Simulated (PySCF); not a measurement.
**C$_{5}$H$_{8}$OSi (SMILES [SiH3]Cc1ccco1): density, localisation and related maps**

```json
{"atom": "Si", "x (Å)": "-2.3690", "y (Å)": "-0.3008", "z (Å)": "0.2441"}
{"atom": "C", "x (Å)": "-0.9739", "y (Å)": "-1.3016", "z (Å)": "-0.5701"}
{"atom": "C", "x (Å)": "0.3790", "y (Å)": "-0.7610", "z (Å)": "-0.2989"}
{"atom": "C", "x (Å)": "1.4181", "y (Å)": "-1.1749", "z (Å)": "0.4873"}
{"atom": "C", "x (Å)": "2.4418", "y (Å)": "-0.1827", "z (Å)": "0.3590"}
{"atom": "C", "x (Å)": "1.9458", "y (Å)": "0.7564", "z (Å)": "-0.4920"}
{"atom": "O", "x (Å)": "0.7003", "y (Å)": "0.4144", "z (Å)": "-0.8900"}
{"atom": "H", "x (Å)": "-2.2227", "y (Å)": "-0.3491", "z (Å)": "1.7303"}
{"atom": "H", "x (Å)": "-2.3256", "y (Å)": "1.1208", "z (Å)": "-0.2073"}
{"atom": "H", "x (Å)": "-3.6908", "y (Å)": "-0.8911", "z (Å)": "-0.1343"}
{"atom": "H", "x (Å)": "-1.0310", "y (Å)": "-2.3359", "z (Å)": "-0.1989"}
{"atom": "H", "x (Å)": "-1.1646", "y (Å)": "-1.3384", "z (Å)": "-1.6567"}
{"atom": "H", "x (Å)": "1.4485", "y (Å)": "-2.0846", "z (Å)": "1.0830"}
{"atom": "H", "x (Å)": "3.4200", "y (Å)": "-0.1748", "z (Å)": "0.8351"}
{"atom": "H", "x (Å)": "2.3409", "y (Å)": "1.6844", "z (Å)": "-0.8968"}
```

Geometry: PBE0-D3(BJ)/def2-SVP.

All numbers below come from PBE0/pcSseg-1, SCF density, gas phase, non-relativistic in PySCF 2.14.0.

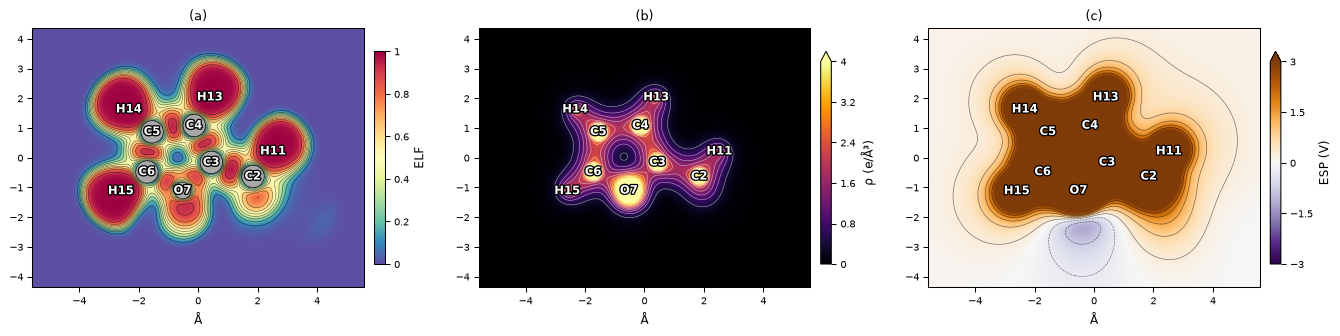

Figure 1. (a) electron localisation function; (b) electron density; (c) molecular electrostatic potential on the plane of atoms C4, C3 and O7. Grey discs cover the atomic cores in the ELF map.

Describe what can be read from this map.

The section cuts through C, O and H sites.
C–O (1.35 Å): ρ at the midpoint is about 2.4 e/Å³, with its minimum of 2 e/Å³ about 0.5 Å from C; the ELF peaks at about 0.90 between the atoms: a polar covalent bond.
C–C (1.36 Å): ρ at the midpoint is about 2.2 e/Å³; the ELF peaks at about 0.95 between the atoms, as expected for a covalent bond.
C–H (1.09 Å): ρ at the midpoint is about 2 e/Å³; the ELF climbs to about 1 towards the hydrogen, as it does in any bond to H: an ordinary covalent bond to hydrogen.
C–C (1.43 Å): the density is about 1.9 e/Å³ at the midpoint; the ELF peaks at about 0.95 between the atoms: a covalent bond.
C–C (1.48 Å): ρ at the midpoint is about 1.8 e/Å³; the ELF peaks at about 0.95 between the atoms, as expected for a covalent bond.
The ELF also peaks beside O7, away from the bonds: lone-pair regions.
In this plane, outside the dense part of the molecule, the potential is most negative (−1.2 V) near O7.

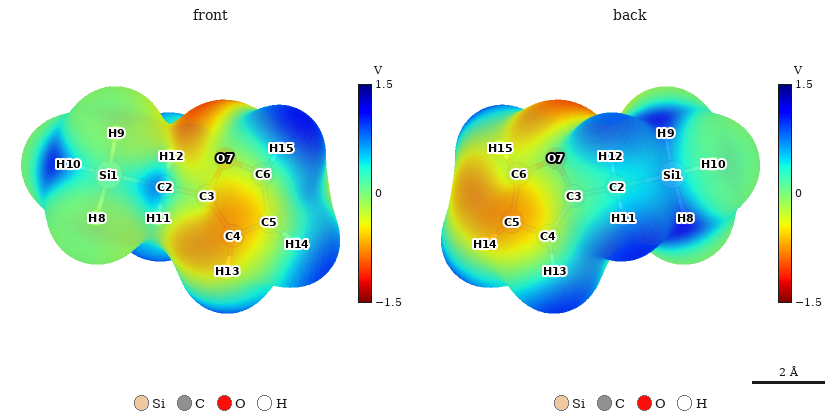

Figure 2. The molecular electrostatic potential painted on the density surface at 0.002 e/bohr³, seen from the front and from behind; the colour scale runs from red (negative) to blue (positive).

Describe the electrostatic potential map.

The most negative region (about −0.9 V) lies over O7, the most positive (about +1.1 V) over Si1 and H15.

How polar is the molecule by this calculation?

Its dipole moment is 0.71 D.

Run time: the PBE0/pcSseg-1 NMR shielding run behind this (15 atoms in its input) needed 81 s of wall time on one thread of Intel Xeon at 2.5 GHz, with a peak memory of 0.76 GiB. The host was shared with other jobs, which can slow a run.
